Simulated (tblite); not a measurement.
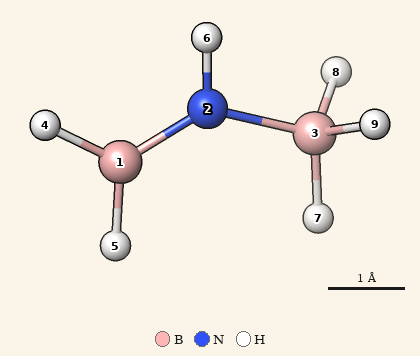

Figure 1. The structure as given in the input (ball-and-stick view, seen at a tilt; atoms are numbered from 1 in the order of the input).

## Frequency calculation, with input and output: B$_{2}$NH$_{6}$ (charge −1)

B$_{2}$NH$_{6}$, charge −1, SMILES BN[BH3-], computed with GFN2-xTB harmonic vibrations, gas phase (tblite 0.8.0).

What the program printed
```
mode    cm-1     km/mol
  1     136.7      5.06
  2     326.0      7.47
  3     350.2      0.07
  4     754.1      6.39
  5     824.1     86.94
  6     853.3      4.69
  7     862.5    105.72
  8     937.9     91.25
  9     983.8     89.12
 10    1176.7    126.00
 11    1178.3    410.02
 12    1252.5    124.58
 13    1262.2    156.53
 14    1265.2     20.70
 15    1488.6    214.64
 16    2026.2    692.55
 17    2103.0    600.64
 18    2253.2    572.92
 19    2278.2    268.22
 20    2465.0    358.18
 21    3384.0     76.96
ZPE 168.445  H(298)-E 183.286  G(298)-E 101.246 kJ/mol  S 275.16 J/(mol K)
```

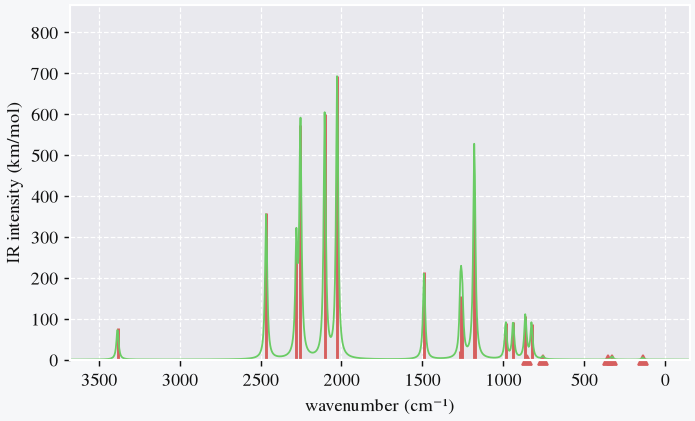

Figure 2. Harmonic infrared spectrum, unscaled: sticks (degenerate modes added up, dark ones marked on the axis) with a Lorentzian envelope of 16 cm⁻¹ full width, scaled to the tallest stick. 21 modes from 137 to 3384 cm⁻¹, none imaginary. The strongest line is at 2026 cm⁻¹ (693 km/mol).

This output came from the following input.

Input
```
{"job": {"kind": "ir", "xc": "GFN2-xTB", "basis": "xTB"}, "charge": -1, "multiplicity": 1}
B      1.330034     0.050045     0.002330
N      0.061311    -0.347594     0.286160
B     -1.328570     0.319153     0.100741
H      2.269045    -0.666093     0.242596
H      1.551779     1.107239    -0.488306
H     -0.059170    -1.261600     0.704137
H     -1.217847     1.415796    -0.403600
H     -2.016514    -0.408821    -0.613764
H     -1.868809     0.411169     1.202880
```

The first line tells a small driver script what to run in tblite; the rest is the geometry in Å.

Launched with:
```bash
OMP_NUM_THREADS=1 python <driver script> task.json out
```

Key numbers

- outcome: converged
- total energy: −236.4341 eV
- zero-point energy: 40.2590 kcal/mol
- hardware: 1 CPU thread, shared host
- peak memory: 0.36 GiB

Cost: the GFN2-xTB harmonic vibrations run behind this (9 atoms in its input) took 0.1 s (wall time) on one thread of Arm Neoverse V2. The machine was shared with other jobs, which can slow a run.
